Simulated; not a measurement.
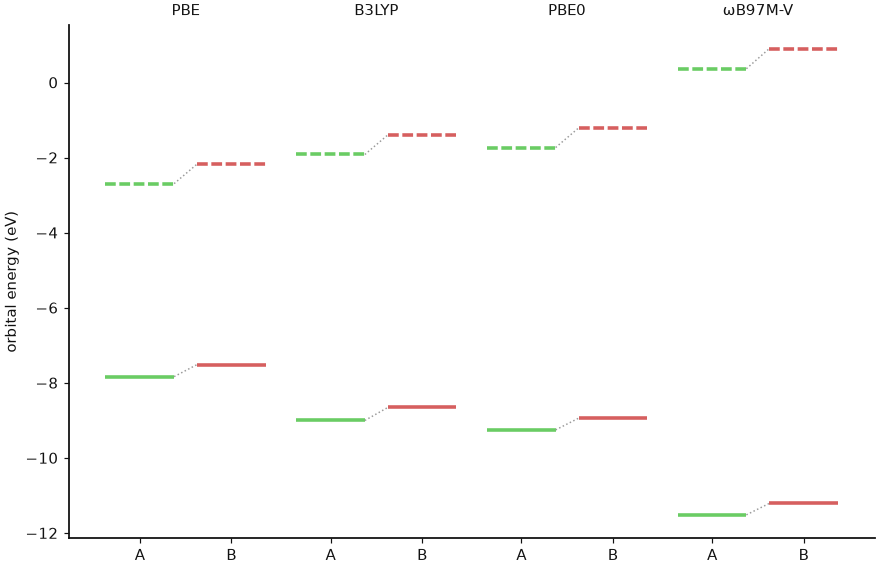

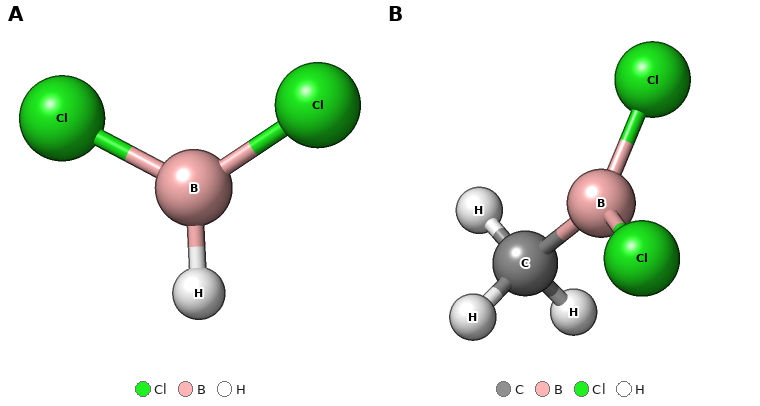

One change: A, BHCl₂ (SMILES ClBCl), becomes B, CH₃BCl₂ (SMILES CB(Cl)Cl). H on B is replaced by CH₃. HOMO (solid) and LUMO (dashed) computed in def2-TZVPP at PBE0-D4/def2-TZVP geometries, both minima by their frequencies, gas phase. Empty levels above zero depend strongly on the basis.

> What does the change do to HOMO and LUMO?

PBE: the HOMO rises by 0.32 eV, the LUMO rises by 0.52 eV, and the separation goes from 5.14 to 5.34 eV. B3LYP: the HOMO rises by 0.35 eV, the LUMO rises by 0.52 eV, and the separation goes from 7.08 to 7.26 eV. PBE0: the HOMO rises by 0.31 eV, the LUMO rises by 0.52 eV, and the separation goes from 7.52 to 7.73 eV. ωB97M-V: the HOMO rises by 0.30 eV, the LUMO rises by 0.53 eV, and the separation goes from 11.88 to 12.11 eV.

> Do the functionals agree on the effect?

They agree on the direction for both levels; the HOMO shift lies between 0.30 and 0.35 eV and the LUMO shift between 0.52 and 0.53 eV, while the separations themselves differ by up to 6.8 eV between functionals.
